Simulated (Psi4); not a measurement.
# BiH3 (SMILES [H][Bi]([H])[H]): CCSD/def2-SVP (core potential, sweep point 2)

Aim: the vertical ionisation energy of BiH3 at CCSD/def2-SVP (core potential, sweep point 2), from 2 runs. 

Program for the calculation: Psi4 1.11.

## (1) The system as given

BiH3 has 4 atoms, charge 0, and is taken as a singlet. As SMILES, `[H][Bi]([H])[H]`. The shape comes from GFN2-xTB, which is rough for such elements, and wasn't checked as a minimum.

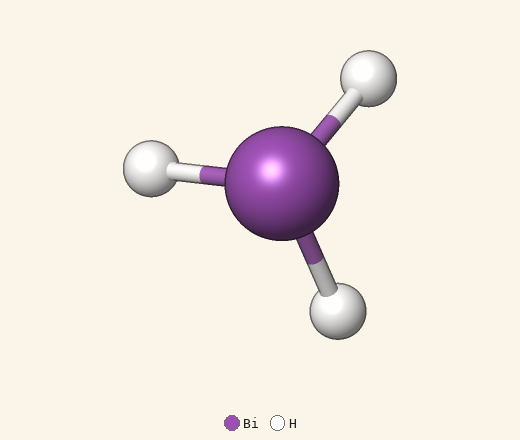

Viewed from a chosen angle; bismuth purple, hydrogen white.

## (2) The energy at CCSD/def2-SVP (core potential, sweep point 2)

input.inp reads:

```
memory 1600 mb

molecule {
  0 1
  Bi    -0.006430     0.007130     0.784890
  H      1.429510    -0.031540    -0.252160
  H     -0.690130     1.249460    -0.274380
  H     -0.732940    -1.225060    -0.258360
  units angstrom
  symmetry c1
}

set globals {
  reference rhf
  puream true
  scf_type pk
  num_frozen_docc 4
}

result, w = energy("ccsd/def2-SVP", return_wfn=True)
print_variables()
```

The run is started by

```sh
$ psi4 -n 1 input.inp input.out
```

input.out:

```text
[...]
    !!!  WARNING: ECP capability is in beta. Please check occupations closely.  !!!
[...]
  Running in c1 symmetry.
[...]
  Nuclear repulsion =   21.262378620987977
[...]
  Multiplicity = 1
[...]
  Nalpha       = 13
  Nbeta        = 13
[...]
    Number of basis functions: 41
[...]
   @RHF iter   1:  -215.22511853959935   -2.33769e+00   5.03401e-03 ADIIS/DIIS
[...]
   @RHF iter  10:  -215.25203243412790   -1.50635e-12   3.56576e-09 DIIS
[...]
    Orbital Energies [Eh]
    ---------------------
    Doubly Occupied:
       1A     -6.687351     2A     -4.266053     3A     -4.266050
       4A     -4.261025     5A     -1.325154     6A     -1.325134
       7A     -1.316959     8A     -1.316946     9A     -1.312347
      10A     -0.784968    11A     -0.436127    12A     -0.435404
      13A     -0.367092
[...]
  @RHF Final Energy:  -215.25203243412790
   => Energetics <=
    Nuclear Repulsion Energy =             21.2623786209879775
    One-Electron Energy =                -416.8276006114290908
    Two-Electron Energy =                 180.3131895563132048
    Total Energy =                       -215.2520324341278979
[...]
 Multipole Moments:
 ------------------------------------------------------------------------------------
     Multipole            Electronic (a.u.)      Nuclear  (a.u.)        Total (a.u.)
 ------------------------------------------------------------------------------------
 L = 1.  Multiply by 2.5417464519 to convert [e a0] to [Debye]
 Dipole X            :         -0.0479248            0.0426129           -0.0053118
 Dipole Y            :          0.0525919           -0.0472502            0.0053417
 Dipole Z            :          5.6549448           -5.1996240            0.4553208
 Magnitude           :                                                    0.4553831
[...]
      * MP2 total energy                      = -215.388462248162995
[...]
      * CCSD total energy                     = -215.414011121126180
[...]
```

Wall time 4.2 s (1 thread of Intel Xeon Platinum 8488C (Sapphire Rapids), shared host); peak memory 0.2 GiB.

## (3) The doublet cation, same level

input.in reads:

```
memory 1600 MB

molecule mol {
  1 2
  Bi    -0.006430     0.007130     0.784890
  H      1.429510    -0.031540    -0.252160
  H     -0.690130     1.249460    -0.274380
  H     -0.732940    -1.225060    -0.258360
  symmetry c1
}

set globals {
  basis           def2-SVP
  reference       uhf
  puream          true
  scf_type        pk
  num_frozen_docc 4
  maxiter         150
}

energy("ccsd")
```

The run is started by

```sh
$ psi4 input.in input.out -n 1
```

input.out:

```text
[...]
    !!!  WARNING: ECP capability is in beta. Please check occupations closely.  !!!
[...]
  Running in c1 symmetry.
[...]
  Nuclear repulsion =   21.262378620987977
[...]
  Multiplicity = 2
[...]
  Nalpha       = 13
  Nbeta        = 12
[...]
    Number of basis functions: 41
[...]
   @UHF iter   1:  -214.88064827726282   -1.99322e+00   4.02040e-03 ADIIS/DIIS
[...]
   @UHF iter  15:  -214.90875082088559   -1.92699e-11   9.39957e-09 DIIS
[...]
   @S^2 Observed:                7.743676207E-01
[...]
    Orbital Energies [Eh]
    ---------------------
    Alpha Occupied:
       1A     -6.980543     2A     -4.563295     3A     -4.554265
       4A     -4.554261     5A     -1.618662     6A     -1.618549
       7A     -1.613835     8A     -1.605223     9A     -1.605157
      10A     -1.071010    11A     -0.705721    12A     -0.704551
      13A     -0.674643
    Alpha Virtual:
      14A     -0.132212    15A     -0.131807    16A     -0.075188
      17A      0.153645    18A      0.170210    19A      0.170441
      20A      0.206274    21A      0.224705    22A      0.224784
      23A      0.295200    24A      0.351363    25A      0.351512
[...]
  @UHF Final Energy:  -214.90875082088559
   => Energetics <=
    Nuclear Repulsion Energy =             21.2623786209879775
    One-Electron Energy =                -409.4710032691721153
    Two-Electron Energy =                 173.2998738272985406
    Total Energy =                       -214.9087508208855866
  UHF NO Occupations:
  HONO-2 :   11  A 1.9955743
  HONO-1 :   12  A 1.9954445
[...]
 Multipole Moments:
 ------------------------------------------------------------------------------------
     Multipole            Electronic (a.u.)      Nuclear  (a.u.)        Total (a.u.)
 ------------------------------------------------------------------------------------
 L = 1.  Multiply by 2.5417464519 to convert [e a0] to [Debye]
 Dipole X            :         -0.0443034            0.0426129           -0.0016904
 Dipole Y            :          0.0503702           -0.0472502            0.0031200
 Dipole Z            :          5.3010655           -5.1996240            0.1014415
 Magnitude           :                                                    0.1015035
[...]
      * MP2 total energy                      = -215.024466478077329
[...]
      * CCSD total energy                     = -215.051463484538431
[...]
```

Run time: 5.7 s. Hardware: 1 thread of Intel Xeon Platinum 8488C (Sapphire Rapids), shared host; peak memory 0.21 GiB.

## (4) Summary of results

At CCSD/def2-SVP (core potential, sweep point 2), 4 core orbitals frozen:

| quantity | value |
| --- | --- |
| singlet BiH3: total energy | -215.41401 Eh |
| singlet BiH3: HOMO energy (Hartree–Fock orbitals) | -9.99 eV |
| singlet BiH3: LUMO energy (Hartree–Fock orbitals) | 2.91 eV |
| singlet BiH3: HOMO–LUMO gap (Hartree–Fock orbitals) | 12.90 eV |
| singlet BiH3: correlation energy (4 core orbitals frozen) | -162.0 mEh |
| singlet BiH3: T1 diagnostic | 0.011 |
| doublet cation: total energy | -215.05146 Eh |
| doublet cation: HOMO energy (Hartree–Fock orbitals) (highest over α and β) | -17.90 eV |
| doublet cation: LUMO energy (Hartree–Fock orbitals) (lowest over α and β) | -8.74 eV |
| doublet cation: correlation energy (4 core orbitals frozen) | -142.7 mEh |
| doublet cation: ⟨S²⟩ of the reference determinant | 0.774 |
| doublet cation: T1 diagnostic | 0.019 |
| vertical ionisation energy (to the doublet cation) | 9.865 eV |

In words: The vertical ionisation energy comes to 9.87 eV (228 kcal/mol).
